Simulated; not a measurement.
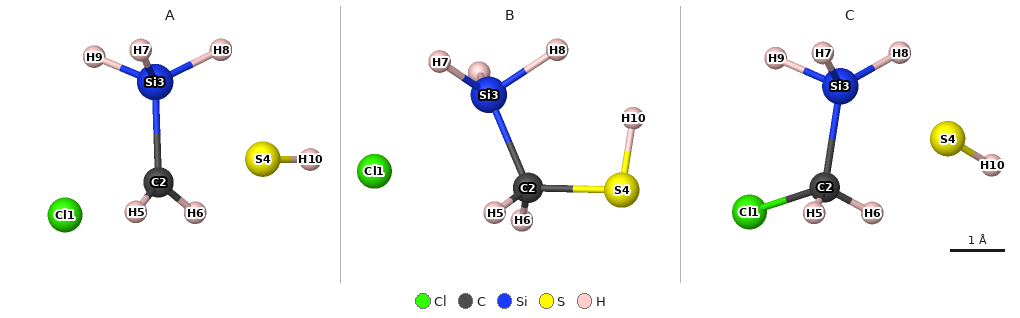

Three geometries of CH₆ClSSi (charge −1): a saddle point and the two minima that it joins, in shuffled order. A ball-and-stick model, seen at a tilt. Sticks join atoms that are closer than about 1.2 times the sum of their covalent radii (a little more with hydrogen).

Stationary points at PBE0-D4/def2-TZVPD, single-point energies with CCSD(T)/CBS (def2-TZVPPD where no basis is named). The energies are electronic, without zero-point or thermal terms, and both ends are the minima reached downhill from the saddle, with any fragments still in contact. CCSD(T)/CBS stands for a frozen-core estimate: MP2 correlation extrapolated from def2-TZVPPD and def2-QZVPPD, CCSD(T) minus MP2 from the smaller set.

Q: Which frame is the transition state, what reaction does it lead through, and what barrier is to be expected?

A: Frame A is the saddle point. Counted by bonded pieces, C holds CH₅ClSi + SH and B holds CH₆SSi + Cl. From C over the saddle to B, a bond forms: C2–S4 (3.00 → 2.47 → 1.82 Å). A bond breaks: Cl1–C2 (1.83 → 2.26 → 3.00 Å). The saddle has one imaginary mode, 407i cm⁻¹. With CCSD(T)/CBS the barrier is 8.6 kcal/mol from C and 29.2 kcal/mol from B, and B lies 20.7 kcal/mol below C.

Run times: 3 of the runs behind this (PBE0-D4/def2-TZVPD vibrational analysis; inputs of 10 atoms) took 98 s to 1.7 min of wall time each, on 8 threads of Arm Neoverse V2. Launch command: `dft run in.yaml --threads 8 --pin off --events-out ev --progress --plain --max-ram 19148MiB`. The hosts were shared, and the program was a development build.
